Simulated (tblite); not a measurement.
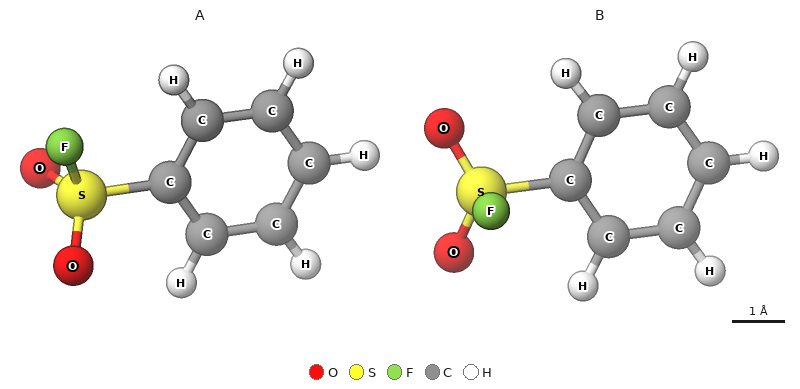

Two geometries of C₆H₅FO₂S, drawn at one scale. One is the start of a relaxation, the other its converged end. Style: ball-and-stick. Shown at a tilt.

Theory: tblite, GFN2-xTB geometry optimisation, gas phase. 

Question: Which geometry has the lower energy?

Answer: Structure B is the relaxed one. The energy falls by 0.297 eV in 92 geometry steps. The atom that moves furthest after the best rigid fit is the F atom (1.37 Å). By element the largest moves are F 1.37 Å, O 1.27 Å, H 0.50 Å, C 0.29 Å, S 0.10 Å. Among the contacts that change: F–S 1.591 → 1.653 Å, O–S 1.461 → 1.419 Å, C–C 1.398 → 1.378 Å, C–H 1.099 → 1.080 Å. Bond angles that change, for instance: F–S–C 106.6° → 96.9°, O–S–C 108.0° → 112.4°, O–S–C 108.8° → 112.1°. Groups turn about C–S by about 65°.
